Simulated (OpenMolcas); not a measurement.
**Run report: Re⁶⁺ complex, multiconfigurational calculation**

Re⁶⁺ with 6 ligands (O and Cl; tetragonal octahedron, 1.93 Å), neutralised by 6 outer point charges of +0.67 e, whose field is part of the energies. Computed at this level: state-averaged SS-CASPT2, IPEA shift 0.25, imaginary shift 0.1 hartree, closed shells 5s 5p of the metal and the valence shells of the ligands correlated, active space 1 electron in the shell 5d, basis ANO-RCC-VTZP on the metal and ANO-RCC-VDZP on the ligands, DKH2 scalar Hamiltonian, spin-orbit coupling by RASSI with atomic mean-field integrals (OpenMolcas).

**The input**
```
&GATEWAY
Coord
7

Re 0.0 0.0 0.0
O 1.930000 0.000000 0.000000
O 0.000000 1.930000 0.000000
O -1.930000 0.000000 0.000000
O 0.000000 -1.930000 0.000000
Cl 0.000000 0.000000 2.310210
Cl 0.000000 0.000000 -2.310210
Basis=Re.ANO-RCC-VTZP,Cl.ANO-RCC-VDZP,O.ANO-RCC-VDZP
Group=XYZ
NoMove
AngMom=0.0 0.0 0.0
AMFI
RICD
XField
3 Angstrom 0
4.730000 0.000000 0.000000 0.666667
0.000000 4.730000 0.000000 0.666667
0.000000 0.000000 5.110210 0.666667
&SEWARD
&RASSCF
FileOrb=start.orb
Symmetry=1
Spin=2
nActEl=1 0 0
Inactive=34 38
Ras2=5 0
CIRoot=5 5 1
SDav=5
CIMx=300
Iter=150 100
PrWF=0.3
OrbListing=Nothing
MaxOrb=0
LevShft=1.0
>>> COPY $Project.JobIph JOB001
&RASSI
NrOfJobIphs=1 5
1 2 3 4 5
IphNames
JOB001
EJob
SpinOrbit
DIPRint=1.0
SOCoupling=1000.0
Subsets=2
Property=9
'ANGMOM' 1 'ANGMOM' 2 'ANGMOM' 3 'MLTPL  1' 1 'MLTPL  1' 2 'MLTPL  1' 3
'AMFI' 1 'AMFI' 2 'AMFI' 3
SOProperty=3
'ANGMOM' 1 'ANGMOM' 2 'ANGMOM' 3
>>> COPY JOB001 $Project.JobIph
&CASPT2
Multistate=5 1 2 3 4 5
NoMult
Frozen=21 23
IPEA=0.25
Imaginary=0.1
MaxIter=60
WThr=0.0 0.3 0.05
PrWF=0.5
NoMix
```

The file start.orb holds starting orbitals from an earlier step. A driver script formed the levels outside the program, from RASSI's spin-orbit matrix and the CASPT2 energies (for multi-state variants, the effective Hamiltonian), averaged over the components of each term or state. The log and the time are those of the CASPT2 step.

Hardware: 1 thread of Arm Neoverse V1, 24 GiB of memory available, shared host.

Run as:
```bash
OMP_NUM_THREADS=1 MOLCAS_MEM=2457 MOLCAS_PROJECT=a pymolcas a.inp > a.log  # once for each step of the input, in one work folder
```

**The program's output (extracts)**
```
--- CASPT2 ---
Orbital specifications:
      -----------------------

      Symmetry species                           1   2
                                                ag  au
      Frozen orbitals                           21  23
      Inactive orbitals                         13  15
      Active orbitals                            5   0
      Secondary orbitals                        58  61
      Deleted orbitals                           0   0
      Number of basis functions                 97  99
Type of calculation                        SS-CASPT2
      Fock operator                              state-specific
      IPEA shift                                 0.25
      Real shift                                 0.00
      Imaginary shift                            0.10
      The input orbitals will be transformed to quasi-canonical
Reference energy:      -17899.1815597915
      E2 (Non-variational):      -1.7971899063
      Shift correction:          -0.0035075876
      E2 (Variational):          -1.8006974940
      Total energy:          -17900.9822572855
      Residual norm:              0.0000006467
      Reference weight:           0.59473
      Contributions to the CASPT2 correlation energy
      Active & Virtual Only:         -0.0000000150
      One Inactive Excited:          -0.0900092534
      Two Inactive Excited:          -1.7071806379
Reference energy:      -17899.1815597913
      E2 (Non-variational):      -1.7971897902
      Shift correction:          -0.0035075849
      E2 (Variational):          -1.8006973751
      Total energy:          -17900.9822571664
      Residual norm:              0.0000006467
      Reference weight:           0.59473
      Contributions to the CASPT2 correlation energy
      Active & Virtual Only:         -0.0000000150
      One Inactive Excited:          -0.0900091194
      Two Inactive Excited:          -1.7071806558
::    CASPT2 Root  1     Total energy: -17900.98225729
::    CASPT2 Root  2     Total energy: -17900.98225717
::    CASPT2 Root  3     Total energy: -17900.95718427
::    CASPT2 Root  4     Total energy: -17900.94397961
::    CASPT2 Root  5     Total energy: -17900.78432497
```

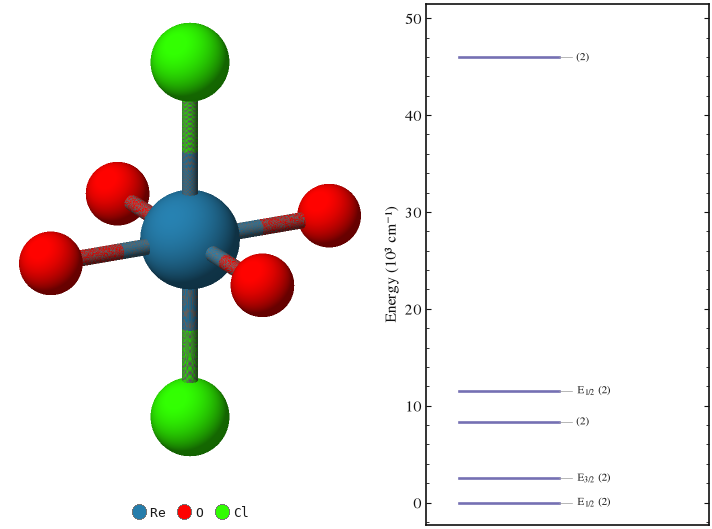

Figure 1. Re⁶⁺ (5d) with 6 ligands, O²⁻ with axial Cl⁻, at 1.93 Å (arrangement: tetragonal octahedron, D4h), axial distortion 1.197, neutralised by outer point charges of +0.67 e, and its levels. Labels give the representation in O, Td, D4 or D3 as the site allows (double group for half-integer spin) where it could be assigned and, in brackets, the degeneracy; spin-free states, where drawn, share the zero of the spin-orbit levels. The ground level is E₁/₂, a Kramers doublet, 100 % from states of spin multiplicity 2. Its principal g values are 0.45, 0.45 and 0.51. The next level lies at 2,500 cm⁻¹ (E₃/₂).

**Key numbers**

- outcome: converged
- energy of the lowest spin-free term: −17900.98226 hartree
- energy of the lowest spin-orbit level: −17900.99228 hartree
- CASPT2 correlation energy: −1.8007 hartree
- largest spread among components of a term: 0.0 cm⁻¹
- lowest reference weight: 0.582
- wall time: 39 s
- peak memory: 0.65 GiB

**Remarks**

Caveats: covalent bonds, ligand orbitals missing from the active space; bare point charges leave oxide and sulfide ligands too diffuse, field too small; distances are set from ionic radii, not optimised.
